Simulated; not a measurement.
# YSn3 (Pm-3m): electron–phonon coupling and resistivity

The plan: relax YSn3 (Pm-3m), check its phonons, and, if the lattice is stable, compute its Eliashberg function and ρ(T).

Method: DFT PBEsol, scalar-relativistic, plane waves, PAW; PAW set soft_1.

## 1. The structure

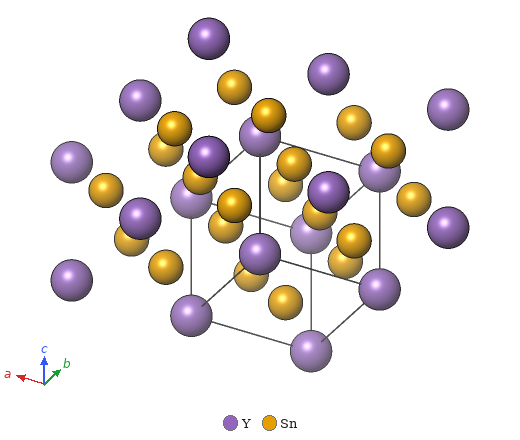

The starting structure, seen from a free direction (yttrium purple, tin orange). 2×2×1 cells are drawn. Some periodic images of atoms are drawn too.

## 2. Relaxation

The structure is brought to rest under this functional.

Contents of input.yaml:

```yaml
crystal:
  lattice:
    - [4.666, 0.0, 0.0]
    - [0.0, 4.666, 0.0]
    - [0.0, 0.0, 4.666]
  atoms:
    - { symbol: "Y", position: [0.0, 0.0, 0.0] }
    - { symbol: Sn, position: [0.0, 0.5, 0.5] }
    - { symbol: Sn, position: [0.5, 0.0, 0.5] }
    - { symbol: Sn, position: [0.5, 0.5, 0.0] }
kpoints:
  mp_grid: { grid: [6, 6, 6] }
hamiltonian:
  xc: pbesol
  pseudopotentials: { kind: paw, paw: { folder: soft_1 }, xc_functional: pbe }
scf:
  occupations: { method: gaussian, width: 0.1 }
output:
  forces: true
  stress: true
  eigenvalues: true
relax:
  adjacent_minimum: "off"
  f_tol: 0.005
  max_steps: 80
  cell: { stress_tol: 0.05 }
```

Run with:

```console
$ dft run input.yaml --threads 16 --pin off --max-ram 92160MiB --backend cuda --events-out ev --progress --plain --runs-dir out --max-vram 78GiB
```

Numbers of over 12 decimals in the logs are rounded to 6 here.

Log:

```text
Engine: dft, aarch64-unknown-linux-gnu
Pseudopotentials: kind: paw
Pseudopotential: Y, paw, valence charge 11, recommended cutoff 420 eV (normal), soft_1/Y.paw
Pseudopotential: Sn, paw, valence charge 14, recommended cutoff 420 eV (normal), soft_1/Sn.paw
Functional definition: PBEsol
  exchange = pbesol_x
  correlation = pbesol_c
[...]
Crystal: 4 atoms, lattice volume = 101.586 Å³
Basis set: ecut = 420 eV, 1935 PW (Γ), exchange–correlation on 64×64×64 points (8 copies of the dense FFT grid, shifted against one another)
Bands: 32, of which v1, the nominal top of the filled ones, is band 27 counted from 1 (26 counted from 0)
Symmetry: 48 space group operations
Space group: Pm-3m (ITA 221), of the structure as read, at distance tolerance 4.7e-5 Å
k-points: 20 of 216
Non-local potential: Y, projectors of the file, l = 0: 3, l = 1: 2, l = 2: 2, l = 3: 1
Non-local potential: Sn, projectors of the file, l = 0: 2, l = 1: 2, l = 2: 2, l = 3: 1
PAW form: soft (Blöchl's): semilocal exchange-correlation on the pseudo side does not see the compensation charge
PAW frozen core: Y, regenerated for the run's functional, and the local potential with it (the file was generated under x = pbe(κ = 0.804, μ = 0.219515), c = pbe(β = 0.066725))
PAW frozen core: Sn, regenerated for the run's functional, and the local potential with it (the file was generated under x = pbe(κ = 0.804, μ = 0.219515), c = pbe(β = 0.066725))
PAW one-centre angular grid: Y, 590 points (default); XC on 64 Gauss nodes
PAW one-centre angular grid: Sn, 590 points (default); XC on 64 Gauss nodes
Initial density: superposition of atomic densities (chi_scale 0.1, normalization cell, long waves kept (reshape's long-wave potential 0.00 eV rms))
Initial wavefunctions: pseudopotential atomic-orbital guess
[...]
Functional: x = pbesol(κ = 0.804, μ = 0.123457), c = pbesol(β = 0.046)
SCF iter   1: F=—  HF=-21647.653952 eV  |F-HF|=—  |Δ(HF+E_count)|=         —  Δρ=3.37e-2  dr2=3.68e0  ethr=3.10e-3  ⟨swp⟩=5.7  Hψ=2600  notcnv=0
preconditioner: auto → Kerker (q_TF=auto, 2.448 Å⁻¹)  [metal: Δε(μ)=0.083 eV  Ē_g=17.401 eV  σ=0.100 eV  W_gap=0.43  n_scr=26 (ndim 8)  ℏωp=26.3 eV  f_vac=0.000  D(μ)=3.55/eV (n_scr^D=26)]
SCF iter   2: F=—  HF=-21646.917901 eV  |F-HF|=—  |Δ(HF+E_count)|=   7.36e-1  Δρ=1.73e-2  dr2=9.75e-1  ethr=3.10e-3  ⟨swp⟩=3.8  Hψ=1342  notcnv=0
[...]
SCF iter   8: F=-21646.647572 eV  HF=-21646.647572 eV  |F-HF|=2.40e-10  |Δ(HF+E_count)|=   4.13e-8  Δρ=2.25e-6  dr2=4.16e-9  ethr=1.89e-10  ⟨swp⟩=6.5  Hψ=3322  notcnv=0
SCF 1 converged in 8 iterations: F = -21646.647572 eV  dr2 = 4.16e-9
  greatest PAW one-centre occupation: 0.992 electrons in one spin orbital (limit 2), on the Y atom at site 0 (counted from 0), in its partial waves of l = 0
relax step   1: F+E_penalty+E_count = -21646.64757228 eV  Δ(F+E_penalty+E_count) = +0.000e0 eV  max|allowed force component| = 6.748e-24 eV/Å  Δτ_max = 0.0000 Å  P = -0.676 GPa  Ω = 101.586 Å³  (8 SCF iters, dr2 threshold 1.00e-7 eV, accepted)
[...]
Crystal: 4 atoms, lattice volume = 99.872 Å³
[...]
iter 1 solved again at ethr=4.84e-6 eV; its pass at ethr=3.10e-3 eV (dr2=2.57e-3 eV) is discarded
SCF iter   1: F=—  HF=-21646.649849 eV  |F-HF|=—  |Δ(HF+E_count)|=         —  Δρ=8.68e-4  dr2=2.83e-3  ethr=4.84e-6  ⟨swp⟩=2.0  Hψ=3603  notcnv=0
preconditioner: auto → Kerker (q_TF=auto, 2.455 Å⁻¹)  [metal: Δε(μ)=0.080 eV  Ē_g=18.460 eV  σ=0.100 eV  W_gap=0.42  n_scr=26 (ndim 8)  ℏωp=26.5 eV  f_vac=0.000  D(μ)=2.23/eV (n_scr^D=18)]
SCF iter   2: F=—  HF=-21646.649435 eV  |F-HF|=—  |Δ(HF+E_count)|=   4.14e-4  Δρ=5.15e-4  dr2=9.88e-4  ethr=4.84e-6  ⟨swp⟩=1.8  Hψ=679  notcnv=0
[...]
SCF iter   5: F=-21646.649216 eV  HF=-21646.649216 eV  |F-HF|=5.63e-8  |Δ(HF+E_count)|=   3.49e-7  Δρ=9.19e-6  dr2=1.58e-7  ethr=7.55e-10  ⟨swp⟩=6.7  Hψ=3291  notcnv=0
SCF 2 converged in 5 iterations: F = -21646.649216 eV  dr2 = 1.58e-7
relax step   2: F+E_penalty+E_count = -21646.64921643 eV  Δ(F+E_penalty+E_count) = -1.644e-3 eV  max|allowed force component| = 3.386e-24 eV/Å  Δτ_max = 0.0000 Å  P = +0.404 GPa  Ω = 99.872 Å³  energy of the carried Pulay correction = +8.768e-5 eV  (5 SCF iters, dr2 threshold 4.00e-7 eV, accepted)
[...]
Crystal: 4 atoms, lattice volume = 100.506 Å³
[...]
iter 1 solved again at ethr=5.89e-7 eV; its pass at ethr=3.10e-3 eV (dr2=3.12e-4 eV) is discarded
[...]
SCF iter   4: F=-21646.649960 eV  HF=-21646.649960 eV  |F-HF|=1.08e-7  |Δ(HF+E_count)|=   1.07e-6  Δρ=1.21e-5  dr2=2.54e-7  ethr=7.55e-10  ⟨swp⟩=7.0  Hψ=3637  notcnv=0
SCF 3 converged in 4 iterations: F = -21646.649960 eV  dr2 = 2.54e-7
relax step   3: F+E_penalty+E_count = -21646.64996018 eV  Δ(F+E_penalty+E_count) = -7.438e-4 eV  max|allowed force component| = 1.344e-24 eV/Å  Δτ_max = 0.0000 Å  P = -0.009 GPa  Ω = 100.506 Å³  energy of the carried Pulay correction = +5.505e-5 eV  (4 SCF iters, dr2 threshold 4.00e-7 eV, accepted)
[...]
iter 1 solved again at ethr=2.32e-8 eV; its pass at ethr=3.10e-3 eV (dr2=1.23e-5 eV) is discarded
SCF iter   1: F=—  HF=-21646.649747 eV  |F-HF|=—  |Δ(HF+E_count)|=         —  Δρ=1.40e-5  dr2=2.65e-7  ethr=2.32e-8  ⟨swp⟩=4.0  Hψ=4730  notcnv=0
[...]
SCF iter   2: F=—  HF=-21646.649908 eV  |F-HF|=—  |Δ(HF+E_count)|=   1.61e-4  Δρ=9.09e-6  dr2=1.41e-7  ethr=5.00e-10  ⟨swp⟩=1.4  Hψ=651  notcnv=0
SCF iter   3: F=—  HF=-21646.649908 eV  |F-HF|=—  |Δ(HF+E_count)|=   2.46e-8  Δρ=1.58e-6  dr2=6.31e-9  ethr=2.66e-10  ⟨swp⟩=2.0  Hψ=789  notcnv=0
SCF iter   4: F=—  HF=-21646.649908 eV  |F-HF|=—  |Δ(HF+E_count)|=   1.40e-9  Δρ=6.16e-7  dr2=2.78e-10  ethr=1.19e-11  ⟨swp⟩=2.0  Hψ=786  notcnv=0
SCF iter   5: F=-21646.649908 eV  HF=-21646.649908 eV  |F-HF|=3.64e-12  |Δ(HF+E_count)|=  1.82e-11  Δρ=1.37e-7  dr2=1.56e-11  ethr=1.00e-12  ⟨swp⟩=5.8  Hψ=2892  notcnv=0
SCF 4 converged in 5 iterations: F = -21646.649908 eV  dr2 = 1.56e-11
relax step   4: F+E_penalty+E_count = -21646.64990812 eV  Δ(F+E_penalty+E_count) = +5.205e-5 eV  max|allowed force component| = 8.583e-28 eV/Å  Δτ_max = 0.0000 Å  P = -0.009 GPa  Ω = 100.506 Å³  stress off target by 9.36e-3 GPa  SCF on the basis re-selected at this cell (its energy is not comparable with the rows above)  (5 SCF iters)
basis re-selected at this cell: Δ(F+E_penalty+E_count) = +5.205e-5 eV, ΔP = -0.000 GPa vs the last step (what re-selecting the basis moved, of the pressure what is left beyond the Pulay correction that the steps carried, after the strain that the cell walked since its last selection, with what the two solves' SCF thresholds leave and, on support functions, any second-order correction that the steps lacked; it is no m [...]
SCF converged after 5 iterations
Free energy (F): -21646.649908 eV
Harris-Foulkes:  -21646.649908 eV  (|F-HF|=3.64e-12)
Internal energy: -21646.638548 eV  (E = F + TS)
E sigma→0 (E₀):  -21646.644228 eV
Entropy (-TS):   -0.011360 eV (-2.840 meV/atom)
Fermi energy:    12.394594 eV
--- Per-component energies (eV) ---
  E_band       = -275.975609
  E_kinetic    = 823.287368
  E_local      = -3341.629415  (includes V_loc(G=0)·N_el)
  E_nonlocal   = 468.982648
  E_hartree    = 1616.217712
  E_xc         = -554.356012
  E_vxc        = -450.046357  (∫ρ·V_xc dr)
  E_paw        = -15650.696112  (= ΣΔE_a)
  E_vpaw       = -1009.006314  (= ΣTr[D̂ρ^β])
  E_aug_tail   = 0.000918  (compensation charges beyond the density's cutoff)
  E_ewald      = -5009.448947
  E_core_change = 1.003292  (= ΣΔE_core)
  E_smearing   = -0.011360  (= −TS)
  E_closure    = -0.000000  (closes the sum)
  Σ components = -21646.649908   (vs F -21646.649908, Δ=0.00e0)
--- Forces (eV/Å), atoms counted from 1 ---
  atom   1  Y      0.00000000    -0.00000000    -0.00000000
  atom   2  Sn     0.00000000     0.00000000    -0.00000000
  atom   3  Sn    -0.00000000    -0.00000000     0.00000000
  atom   4  Sn    -0.00000000     0.00000000    -0.00000000
  max |Σ_I F_I| component: 8.75e-28 eV/Å
--- Stress (GPa, compression-positive) ---
       -0.009362      -0.000000      -0.000000
       -0.000000      -0.009362      -0.000000
       -0.000000      -0.000000      -0.009362
  P = ⅓ Tr σ = -0.0094 GPa (-0.094 kbar)
--- Band table (eV; the first three rows and the last of 20) ---
  k-point 0: bands = [... 23 lower, 9.2528, 9.2528, 13.6843, 13.6843, 13.6843, 13.7131, 14.3118, 14.3118, ... 1 higher]
  k-point 1: bands = [... 23 lower, 9.3315, 10.0482, 12.4516, 12.8550, 12.8550, 13.7173, 14.2605, 14.7154, ... 1 higher]
  k-point 2: bands = [... 23 lower, 9.4921, 10.9691, 11.2754, 12.2426, 12.2426, 13.7870, 14.3158, 14.7383, ... 1 higher]
  k-point 19: bands = [... 23 lower, 8.6556, 8.6556, 8.6556, 13.1322, 14.8159, 14.8159, 15.6739, 15.6739, ... 1 higher]
--- Relaxed structure (3 steps of the walk, 3 accepted, 1 SCFs on fresh bases) ---
  F+E_penalty+E_count = -21646.64990812 eV   max|allowed force component| = 8.583e-28 eV/Å   (the final SCF, on the basis selected at the relaxed cell)
  cell:  # Å, volume = 100.5064 Å³
    - [4.649411, 0, 0]
    - [0, 4.649411, 0.0]
    - [0, 0.0, 4.649411]
  atoms:
    - { symbol: Y, position: [0, 0, 0] }
    - { symbol: Sn, position: [0, 0.5, 0.5] }
    - { symbol: Sn, position: [0.5, 0, 0.5] }
    - { symbol: Sn, position: [0.5, 0.5, 0] }
```

Elapsed: 2.4 s, on 1 × NVIDIA GB200 with 16 threads of Arm Neoverse V2, shared host; peak memory 1.1 GiB; 4.6 s of CPU time.

Step by step:

```tsv
step	energy less that of the first step (eV)	largest force component (eV/Å)	pressure (GPa)	volume (Å³)
1	0.0000	0.0000	-0.68	101.59
2	-0.0016	0.0000	0.40	99.87
3	-0.0024	0.0000	-0.01	100.51
4*	-0.0023	0.0000	-0.01	100.51
```

Relaxation steps marked * repeat the geometry before them on a plane-wave basis chosen anew for their cell, so energy and pressure can jump there.

Forces are held to the 48 operations that the run works with; a distortion that breaks them can't arise in this run.

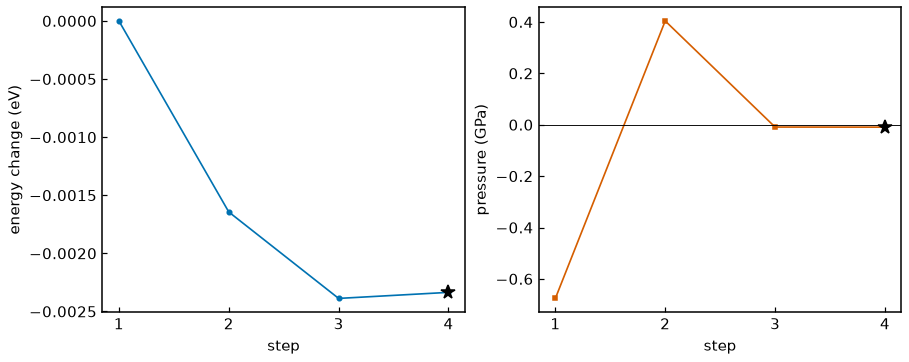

Energy and pressure along the relaxation. Stars mark steps on a basis chosen anew.

```tsv
conventional cell, symmetrised	before	after	change
a (Å)	4.666	4.649	-0.4 %
b (Å)	4.666	4.649	-0.4 %
c (Å)	4.666	4.649	-0.4 %
volume (Å³/atom)	25.40	25.13	-1.1 %
```

The relaxed structure:

```xyz
4
Lattice="4.6494 0.0000 0.0000 0.0000 4.6494 0.0000 0.0000 0.0000 4.6494" Properties=species:S:1:pos:R:3 pbc="T T T"
Y     0.0000    0.0000    0.0000
Sn    0.0000    2.3247    2.3247
Sn    2.3247    0.0000    2.3247
Sn    2.3247    2.3247    0.0000
```

This step gave:

```yaml
pressure: -0.009362 GPa
volume_per_atom: 25.13 Å³/atom
metallic_on_mesh: yes
gap_on_the_k_mesh: 0 eV
```

The largest force is now zero by symmetry and the largest stress component 0.0094 GPa, small enough for phonons.

## 3. Electron–phonon run: q 2×2×2, k 6×6×6, scattering 8×8×8

Phonons, couplings and the Boltzmann equation in one run.

Contents of input.yaml:

```yaml
crystal:
  lattice:
    - [4.6494112528, 0.0, 0.0]
    - [0.0, 4.6494112528, 0.0]
    - [0.0, 0.0, 4.6494112528]
  atoms:
    - { symbol: "Y", position: [0.0, 0.0, 0.0] }
    - { symbol: Sn, position: [0.0, 0.5, 0.5] }
    - { symbol: Sn, position: [0.5, 0.0, 0.5] }
    - { symbol: Sn, position: [0.5, 0.5, 0.0] }
kpoints:
  mp_grid: { grid: [6, 6, 6] }
hamiltonian:
  xc: pbesol
  pseudopotentials: { kind: paw, paw: { folder: soft_1 }, xc_functional: pbe }
scf:
  occupations: { method: methfessel_paxton, width: 0.2 }
output:
  eigenvalues: true
phonons:
  method: dfpt
  qmesh: [2, 2, 2]
  temperatures: { t_max: 1000, t_step: 50 }
  qpath:
    path:
      - [[0.0, 0.0, 0.0], [0.0, 0.5, 0.0], [0.5, 0.5, 0.0], [0.0, 0.0, 0.0], [0.5, 0.5, 0.5], [0.0, 0.5, 0.0]]
      - [[0.5, 0.5, 0.5], [0.5, 0.5, 0.0]]
    npoints: 6
  electrical_resistivity:
    mesh: [8, 8, 8]
    temperatures: [20.0, 50.0, 80.0, 100.0, 150.0, 200.0, 273.0, 300.0, 400.0, 500.0, 600.0, 800.0]
  superconductivity: { mesh: [8, 8, 8] }
```

Log:

```text
[...]
Crystal: 4 atoms, lattice volume = 100.506 Å³
Basis set: ecut = 420 eV, 1935 PW (Γ), exchange–correlation on 64×64×64 points (8 copies of the dense FFT grid, shifted against one another)
Bands: 32, of which v1, the nominal top of the filled ones, is band 27 counted from 1 (26 counted from 0)
Symmetry: 48 space group operations
k-points: 20 of 216
[...]
SCF iter   1: F=—  HF=-21647.666510 eV  |F-HF|=—  |Δ(HF+E_count)|=         —  Δρ=3.41e-2  dr2=3.74e0  ethr=3.10e-3  ⟨swp⟩=5.2  Hψ=2468  notcnv=0
[...]
SCF iter   2: F=—  HF=-21646.919019 eV  |F-HF|=—  |Δ(HF+E_count)|=   7.47e-1  S|Δr|=    0.00e0  Δρ=1.75e-2  dr2=9.88e-1  ethr=3.10e-3  ⟨swp⟩=3.8  Hψ=1353  notcnv=0
[...]
SCF iter  10: F=-21646.643951 eV  HF=-21646.643951 eV  |F-HF|=3.64e-12  |Δ(HF+E_count)|=  3.27e-11  S|Δr|=    0.00e0  Δρ=8.75e-8  dr2=9.09e-12  ethr=1.00e-12  ⟨swp⟩=6.7  Hψ=3063  notcnv=0
SCF 1 converged in 10 iterations: F = -21646.643951 eV  dr2 = 9.09e-12
[...]
phonons: the bands overlap, so this run is a metal and interpolates without the dipole-dipole term. If the crystal is really an insulator or semiconductor, its LO-TO splitting is missing
[...]
NSCF: frozen V_eff on 20 k-points, pencils in batches of 32, up to order 128
[...]
NSCF: frozen V_eff on 20 k-points
[...]
DFPT response loops at q = (0, 0, 0) (fractional): preconditioner auto → Kerker (q_TF=auto, 2.452 Å⁻¹) (partly filled bands, converged f_vac=0.000); β = 1.00, the filter's whole step (`scf.mixing.beta` (0.50) is not read by the response loops under this deck's `scf.mixing.preconditioner`; to damp them name `kerker` or `kerker_dos`, under which they read `scf.mixing.beta`, and type it under 1.00, their step now; both keys bind the ground state too); Anderson in place of MSR1; while a model of the screening serves, it and β = 1 on shorter waves in the place of filter and β
[...]
SCF iter   1: F=—  HF=-21647.666510 eV  |F-HF|=—  |Δ(HF+E_count)|=         —  Δρ=3.41e-2  dr2=3.74e0  ethr=3.10e-3  ⟨swp⟩=5.2  Hψ=2468  notcnv=0
[...]
SCF 2 converged in 10 iterations: F = -21646.643951 eV  dr2 = 9.14e-12
[...]
SCF converged after 10 iterations
[...]
mean free path at 50 K (of a tensor a third of its trace): 42.4 nm by what each carries, 36.7 by the Fermi surface alone
  Hall coefficient in a weak field at 50 K (a third of the trace): 3.312e-11 m³/C (how far it moves between the two finest meshes is not known); by each state's relaxation time: 3.373e-11 m³/C; by a constant relaxation time: 3.138e-11 m³/C
[...]
the resistivity times a path that all electrons share, by the Fermi surface of the deck's mesh alone (a third of the trace): 1.025e-15 Ω·m²
  not converged in the mesh (λ; λ_tr; the resistivity at 50 K by 12.01 %; the resistivity at 80 K by 11.29 %; the resistivity at 100 K by 8.89 %; the resistivity at 150 K by 7.08 %; the resistivity at 200 K by 5.81 %; the resistivity at 273 K by 3.91 %; the resistivity at 300 K by 3.75 %; the resistivity at 400 K by 2.74 %; the resistivity at 500 K by 2.32 %; the resistivity at 600 K by 2.21 %; the resistivity at 800 [...]
  vibrations of 8 cells: unjudged by the run; compare a larger repeat
  the changes of the potential over all sites missed a rigid shift's by 0.00 % (the site terms' by 0.01 %)
  at the force constants' own smearing the fine mesh and the k-points of their solves give squared frequencies that differ by 93.6 % of the larger at the most, at (-0.5, -0.5, -0.5)
--- Superconductivity: potentials and phonons of a 2×2×2 supercell ---
           mesh         λ    ħω_log (meV)  μ* declared at (meV)
          8×8×8    0.9066           8.362                9.960
          4×4×4    1.0669           6.594                7.993
  λ by the species' shares of the modes' patterns: Y 0.2917, Sn 0.6149
  with the Fermi level up to 19.1 meV (the hardest mode) off, states and modes as they are: density of states 0.9924 to 4.2853 /eV of one spin and cell, λ 0.8808 to 0.9925
  transition temperature on the deck's mesh (K), isotropic and anisotropic, restricted to the Fermi surface (FSR) and over the full bandwidth (FBW), and the last with the density of states resolved in a narrower window:
        μ*   McMillan   Allen–Dynes      iso. FSR      iso. FBW    aniso. FSR    aniso. FBW  narrow window
      0.08      6.397         6.795         6.500         7.195         6.566         6.537          6.537
      0.10      5.756         6.080         5.726         6.314         5.792         5.742          5.742
      0.12      5.132         5.396         4.995         5.483         5.061         4.999          5.000
      0.13      4.827         5.065         4.647         5.089         4.713         4.648          4.648
      0.14      4.528         4.741         4.311         4.709         4.377         4.310          4.311
      0.16      3.947         4.119         3.676         3.996         3.741         3.677          3.677
      0.20      2.873         2.981         2.562         2.761         2.624         2.580          2.580
  isotope coefficients −∂ln Tc/∂ln M under μ* = 0.13, the force constants as they are, of the isotropic transitions restricted to the Fermi surface and over the full bandwidth: Y 0.194 and 0.212, Sn 0.244 and 0.267
  gaps at the Fermi level over the full bandwidth under μ* = 0.1, 1.435 K: 0.534 to 1.147 meV
[...]
not converged in the mesh (λ, the transition temperature): between neighbouring meshes, the two finest first, λ moves by 17.69 % and the anisotropic transition temperature over the full bandwidth at μ* = 0.13 by 78.23 %; converged means that the two finest part by at most 2.00 % and 5.00 %
  vibrations of 8 cells: unjudged by the run; compare a larger repeat
[...]
```

It took 18 s on 1 × NVIDIA GB200 with 16 threads; peak memory 3.2 GiB; 1.8 min of CPU time.

This step gave:

| Quantity | Value |
| --- | --- |
| zero point energy | 0.06562 eV/cell |
| share of imaginary modes in the plain interpolation between solved wavevectors | 0 |
| highest frequency, solved or plainly interpolated | 151 cm⁻¹ |
| Debye temperature (second moment) | 176 K |
| resistivity at 300 K | 23.24 μΩ cm |
| coupling constant λ | 0.9066 |
| density of states at the Fermi level | 1.025 states/eV a spin and cell |
| log mean phonon energy ħω_log | 8.362 meV |
| transport coupling constant λ_tr | 0.9637, 0.9637, 0.9637 (xx, yy, zz) |
| Drude plasma energy | 7.027, 7.027, 7.027 eV (xx, yy, zz) |
| resistivity times mean free path | 10.25, 10.25, 10.25 × 10⁻¹⁶ Ω m² (xx, yy, zz) |
| second-moment phonon energy ħω₂ | 9.96 meV |

The Eliashberg function α²F has structure finer than the step of the table below, so its rows give means over 1 meV, whole bins alone (the curve runs from 0.075 to 19.0 meV). Peaks (meV: height): α²F 5.3: 0.645, 7.8: 0.775, 11.0: 0.193, 12.3: 0.481, 13.7: 0.415, 14.2: 0.400, 17.2: 0.468; α²F tr 5.3: 0.872, 7.8: 0.787, 9.0: 0.498, 12.3: 0.393, 13.7: 0.380, 14.2: 0.394, 17.2: 0.419.

The Eliashberg function α²F by phonon energy; means over each step:

```tsv
phonon energy (meV)	α²F	α²F tr
1	1.1e-4	6.5e-5
2	0.00232	0.00193
3	0.0121	0.00991
4	0.0372	0.0329
5	0.365	0.504
6	0.350	0.433
7	0.284	0.312
8	0.487	0.499
9	0.406	0.423
10	0.155	0.154
11	0.151	0.138
12	0.353	0.291
13	0.298	0.244
14	0.346	0.332
15	0.197	0.174
16	0.170	0.148
17	0.322	0.287
18	0.220	0.190
```

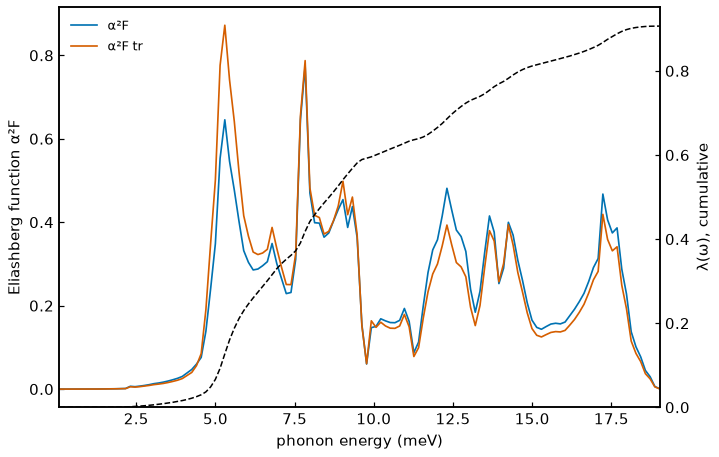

Eliashberg function α²F, plotted against phonon energy. The dashed line is the running λ.

Resistivity, by row:

```tsv
T (K)	ρ_xx (μΩ cm)	ρ_yy	ρ_zz	ρ by Ziman's lowest order, mean	ρ by relaxation times, mean	within 2 % of the coarser mesh
20	0.3183	0.3183	0.3183	0.4506	0.2983	yes
50	2.794	2.794	2.794	3.008	2.557	no
80	5.535	5.535	5.535	5.728	5.126	no
100	7.274	7.274	7.274	7.467	6.759	no
150	11.43	11.43	11.43	11.63	10.65	no
200	15.42	15.42	15.42	15.67	14.39	no
273	21.13	21.13	21.13	21.45	19.73	no
300	23.24	23.24	23.24	23.58	21.7	no
400	30.99	30.99	30.99	31.46	28.97	no
500	38.78	38.78	38.78	39.39	36.28	no
600	46.61	46.61	46.61	47.38	43.64	no
800	62.43	62.43	62.43	63.6	58.54	no
```

The run reports squared frequencies that differ by up to 94 % between the solve mesh and the fine mesh. By its own test the run is not converged in the mesh. λ = 0.907 and 23.2 μΩ cm at 300 K. By the run's own test λ moves by 18 % between its two finest scattering meshes.

(Continued in part 2 of 2.)

[Logs are printed without paths, hosts, clocks, repeated set-up lines and the standing remarks that a program may print on its own settings, such as how far it seeks lower states.]

[Hosts, paths, dates, database ids (printed as entryN), source tags and the programs' standing remarks are cut or masked in the printed files.]
